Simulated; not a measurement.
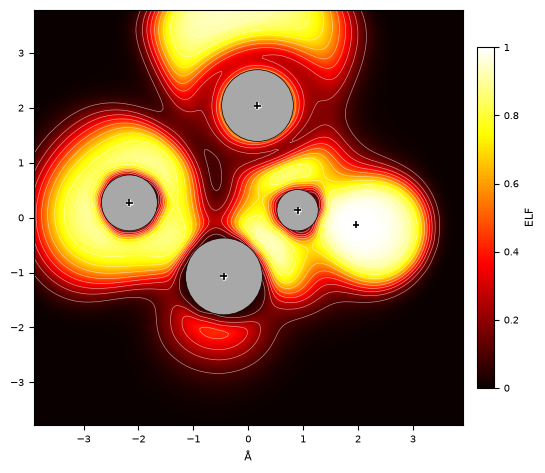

The ELF on a plane through atoms (crosses mark nuclei in the plane; grey discs cover the cores).

All numbers below come from an electronic-structure code, isolated molecule in a Gaussian basis; Kohn-Sham density functional theory, functional PBE0.

Candidates:
A. CH$_{10}$N$_{2}$OSi$_{2}$
B. CH$_{3}$ClSiSn
C. CH$_{5}$LiOSi

**Which candidate gave the map?**

Candidate B: CH$_{3}$ClSiSn on the plane of atoms Si3, C1 and H7, which holds C, Cl, Si, Sn and H. C–Si (1.80 Å): the ELF peaks at about 0.90 between the atoms; localised, covalent bonding. C–Sn (2.04 Å): the ELF peaks at about 0.85 in the valence shell of C, 0.7 Å from its nucleus, and drops to about 0.20 between the two atoms.

Timing: 3 timed runs behind this (inputs of 7 to 16 atoms) took 6.9 to 16 s of wall time each, on 1 to 4 threads of Arm Neoverse N1 or Arm Neoverse V1. The hosts were shared, and the program was a development build.
